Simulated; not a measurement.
Ba: single-point calculation

- system: Ba (Im-3m, 3 atoms in the cell)
- method: DFT, PBE, all-electron LAPW, no spin polarisation

Figures and captions count atoms from 1; the log counts them from 0 in places.

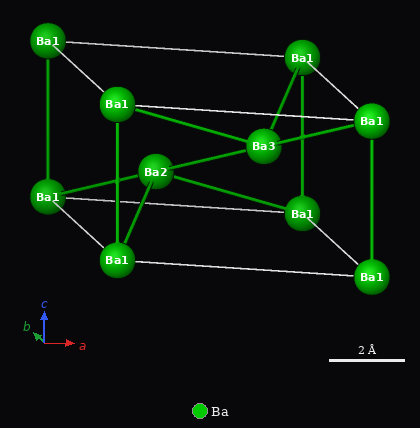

**Figure 1.** The structure (ball-and-stick view of the cell of the calculation, seen slightly off an axis; atoms are numbered from 1 in the order of the input). An atom can appear more than once, as a periodic image. Near neighbours in the periodic cell (some may lie outside the picture): Ba has 8 Ba at 4.35 Å.

## Input file
```yaml
crystal:
  lattice:
    - [0.0, 5.0249948434, -5.0249948434]
    - [-5.0249948434, 0.0, 5.0249948434]
    - [2.5124974217, 2.5124974217, 2.5124974217]
  atoms:
    - { symbol: Ba, position: [0.0, 0.0, 0.0] }
    - { symbol: Ba, position: [0.333333333, 0.666666667, 0.333333333] }
    - { symbol: Ba, position: [0.666666667, 0.333333333, 0.666666667] }
kpoints:
  mp_grid: { grid: [6, 6, 8] }
scf:
  occupations: { method: cold, width: 0.001 }
hamiltonian:
  xc: pbe
  pseudopotentials: { kind: all_electron, lapw: { basis_error: 0.001 } }
output:
  forces: true
  stress: true
  eigenvalues: true
```

Run on 2 threads of Intel Xeon (Granite Rapids), 32 GiB of memory available, shared host.

Launch command:
```bash
dft run input.yaml --threads 2 --pin off --max-ram 4096MiB --backend cpu --events-out ev --progress --plain --runs-dir out
```

## Log
```
LAPW: plane waves up to 4.400 Å⁻¹, error target 1.0e-3 eV per atom; small_component_spin mean_spin; Ba in spheres of 2.176 Å, 20 of its electrons in bands, Dirac shells [] (how accurate: hamiltonian.pseudopotentials.lapw.basis_error, Limitations)
Engine: dft, x86_64-unknown-linux-gnu
Pseudopotentials: kind: all_electron
Pseudopotential: Ba, LAPW, valence charge 20, lapw/all_electron/scalar/gaussian/Ba, Koelling and Harmon's equation, gaussian nucleus
Functional definition: PBE
  parameter kappa = 0.804
  parameter beta = 0.06672455060314922
  exchange = pbe_x(kappa = kappa, mu = beta*pi^2/3)
  correlation = pbe_c(beta = beta)
Crystal: 3 atoms, lattice volume = 190.326 Å³
Basis set: ecut = 73.74520975789217 eV, 259 PW (Γ), exchange–correlation at level 2
Bands: 36, of which v1, the nominal top of the filled ones, is band 30 counted from 1 (29 counted from 0)
Symmetry: 36 space group operations
Space group: Im-3m (ITA 229), of the structure as read, at distance tolerance 5.8e-5 Å
k-points: 44 of 288
Non-local potential: Ba, projectors of the file, none
Initial density: superposition of atomic densities (chi_scale 0.1, normalization cell)
Initial wavefunctions: plane waves of lowest kinetic energy (no species holds an atomic orbital)
Functional: x = pbe(κ = 0.804, μ = 0.2195149727645171), c = pbe(β = 0.06672455060314922)
iter 1 solved again at ethr=1.90e-5 eV; its pass at ethr=1.00e-1 eV (dr2=1.14e-2 eV) is discarded
SCF iter   1: F=—  HF=-664116.833535 eV  |F-HF|=—  |Δ(HF+E_count)|=         —  Δρ=2.02e-3  dr2=1.13e-2  ethr=1.90e-5  ⟨swp⟩=6.2  Hψ=11937  notcnv=0
preconditioner: auto → Resta (q_TF=auto, 2.251 Å⁻¹)  ε∞=16.9  [insulator: Δε(μ)=0.021 eV  Ē_g=1.654 eV  σ=0.001 eV  W_gap=0.92  n_scr=32 (ndim 8)  ℏωp=6.6 eV  f_vac=0.000  D(μ)=44.83/eV (n_scr^D=902)  ε∞_Penn≈16.9]
SCF iter   2: F=—  HF=-664116.843779 eV  |F-HF|=—  |Δ(HF+E_count)|=   1.02e-2  S|Δr|=    0.00e0  Δρ=1.52e-3  dr2=6.73e-3  ethr=1.89e-5  ⟨swp⟩=2.1  Hψ=5461  notcnv=0
SCF iter   3: F=—  HF=-664116.851966 eV  |F-HF|=—  |Δ(HF+E_count)|=   8.19e-3  S|Δr|=    0.00e0  Δρ=5.95e-4  dr2=1.23e-3  ethr=1.12e-5  ⟨swp⟩=3.0  Hψ=5830  notcnv=0
SCF iter   4: F=—  HF=-664116.852569 eV  |F-HF|=—  |Δ(HF+E_count)|=   6.03e-4  S|Δr|=    0.00e0  Δρ=1.89e-4  dr2=1.51e-4  ethr=2.06e-6  ⟨swp⟩=3.0  Hψ=5582  notcnv=0
SCF iter   5: F=—  HF=-664116.852559 eV  |F-HF|=—  |Δ(HF+E_count)|=   9.90e-6  S|Δr|=    0.00e0  Δρ=5.99e-5  dr2=1.77e-5  ethr=2.51e-7  ⟨swp⟩=3.0  Hψ=5651  notcnv=0  defer=1
SCF iter   6: F=—  HF=-664116.852564 eV  |F-HF|=—  |Δ(HF+E_count)|=   4.21e-6  S|Δr|=    0.00e0  Δρ=3.00e-5  dr2=3.96e-6  ethr=2.94e-8  ⟨swp⟩=2.0  Hψ=5192  notcnv=0  defer=1
iter 7 solved again at ethr=1.39e-10 eV; its pass at ethr=6.60e-9 eV (dr2=8.37e-8 eV) is discarded
SCF iter   7: F=-664116.852565 eV  HF=-664116.852565 eV  |F-HF|=4.59e-8  |Δ(HF+E_count)|=   1.05e-6  S|Δr|=    0.00e0  Δρ=4.65e-6  dr2=8.34e-8  ethr=1.39e-10  ⟨swp⟩=2.0  Hψ=8476  notcnv=0  defer=1
SCF 1 converged in 7 iterations: F = -664116.852565 eV  dr2 = 8.34e-8
```

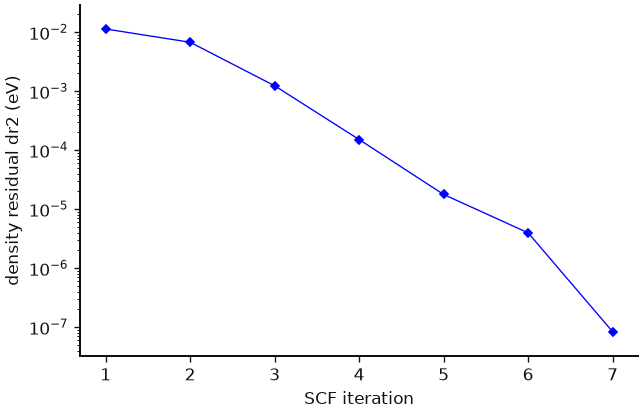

**Figure 2.** Convergence of the self-consistent field: density residual dr2 against the SCF iteration. The residual falls at every step.

```
SCF converged after 7 iterations
Stability not checked: this state was not tested for a lower state beside it, because cold or Methfessel-Paxton smearing, or corrected tetrahedra, fill the levels in a way that the test cannot read (fill_not_monotonic; see scf.lower_state_search)
Free energy (F): -664116.852565 eV
Harris-Foulkes:  -664116.852565 eV  (|F-HF|=4.59e-8)
Internal energy: -664116.852567 eV  (E = F + TS)
E sigma→0 (E₀):  -664116.852565 eV
Entropy (-TS):   0.000003 eV (0.001 meV/atom)
Fermi energy:    7.546763 eV
--- Per-component energies (eV) ---
  E_band       = -2516.099218
  E_kinetic    = 707630.779463
  E_xc         = -16177.406667
  E_electrostatic = -1355570.225364  (all electrons and nuclei)
  E_smearing   = 0.000003  (= −TS)
  E_closure    = 0.000000  (closes the sum)
  E_atoms      = -664111.200211  (free atoms, spherical and without spin; not in F)
  Σ components = -664116.852565   (vs F -664116.852565, Δ=0.00e0)
  Basis errors (estimates in eV, not in F): energy 3.4e-4 per atom: plane waves 3.2e-4 (1.7e-4 summed), levels above the bands 0.0e0, relativity 8.9e-9, radial functions 2.3e-5, core shells 3.0e-7; eigenvalues (radial functions only) 1.3e-6; not estimated: angular momenta, meshes, grids; target (lapw.basis_error) 1.0e-3; muffin-tin radii Ba 2.176 Å
--- Forces (eV/Å), atoms counted from 1 ---
  atom   1  Ba     0.00000000    -0.00000000     0.00000000
  atom   2  Ba    -0.00000000    -0.00000000     0.00000000
  atom   3  Ba     0.00000000     0.00000000    -0.00000000
  max |Σ_I F_I| component: 5.88e-26 eV/Å
--- Stress (GPa, compression-positive) ---
        0.016531      -0.009493      -0.009493
       -0.009493       0.016531      -0.009493
       -0.009493      -0.009493       0.016531
  P = ⅓ Tr σ = 0.0165 GPa (0.165 kbar)
--- Band table (eV; the first three rows and the last of 44) ---
  k-point 0: bands = ["-77.1463", "-77.1463", "-77.1463", "-77.1457", "-77.1457", "-77.1457", "-77.1457", "-77.1457", "-77.1457", "-77.1410", "-77.1410", "-77.1410", "-77.1410", "-77.1410", "-77.1410", "-21.2707", "-21.2234", "-21.2234", "-6.5372", "-6.5372", "-6.5372", "-6.5372", "-6.2843", "-6.2843", "-6.2271", "-6.2254", "-6.2254", "4.8706", "7.7078", "7.7078", "8.1297", "8.1297", "8.1297", "8.1297", "9.4366", "9.4374"]
  k-point 1: bands = ["-77.1463", "-77.1463", "-77.1463", "-77.1457", "-77.1457", "-77.1457", "-77.1457", "-77.1457", "-77.1457", "-77.1410", "-77.1410", "-77.1410", "-77.1410", "-77.1410", "-77.1410", "-21.2666", "-21.2259", "-21.2171", "-6.5509", "-6.5509", "-6.5033", "-6.5033", "-6.3415", "-6.3143", "-6.2789", "-6.2309", "-6.2309", "5.0622", "7.8296", "7.8785", "7.8785", "8.1011", "8.1845", "8.1845", "9.2833", "9.2833"]
  k-point 2: bands = ["-77.1463", "-77.1463", "-77.1463", "-77.1457", "-77.1457", "-77.1457", "-77.1457", "-77.1457", "-77.1457", "-77.1410", "-77.1410", "-77.1410", "-77.1410", "-77.1410", "-77.1410", "-21.2559", "-21.2259", "-21.2083", "-6.5492", "-6.5492", "-6.4529", "-6.4513", "-6.4513", "-6.4071", "-6.4019", "-6.2486", "-6.2486", "5.5870", "7.5066", "7.5066", "8.1271", "8.1276", "8.1276", "8.8664", "8.8664", "9.0427"]
  k-point 43: bands = ["-77.1463", "-77.1463", "-77.1463", "-77.1457", "-77.1457", "-77.1457", "-77.1457", "-77.1457", "-77.1457", "-77.1410", "-77.1410", "-77.1410", "-77.1410", "-77.1410", "-77.1410", "-21.2209", "-21.2209", "-21.2209", "-6.6428", "-6.6428", "-6.6428", "-6.4138", "-6.4138", "-6.4138", "-6.3091", "-6.3091", "-6.3091", "7.1415", "7.1415", "7.1415", "8.2242", "8.2242", "8.2242", "8.7942", "8.7942", "8.7942"]
```

## Key numbers

```json
{"quantity": "outcome", "value": "converged"}
{"quantity": "space group (tolerance 0.01 Å)", "value": "Im-3m (229)"}
{"quantity": "electrons in bands (core shells apart)", "value": "60"}
{"quantity": "free energy", "value": "−664116.8526 eV"}
{"quantity": "Fermi energy", "value": "7.547 eV"}
{"quantity": "pressure", "value": "0.02 GPa"}
{"quantity": "largest force (length of the vector)", "value": "under 0.001 eV/Å"}
{"quantity": "wall time", "value": "4.3 s (CPU time 8.1 s)"}
{"quantity": "peak memory", "value": "0.37 GiB"}
```

## Remarks

Settings chosen away from the usual ones: scf.occupations.method = "cold", scf.occupations.width = 0.001.
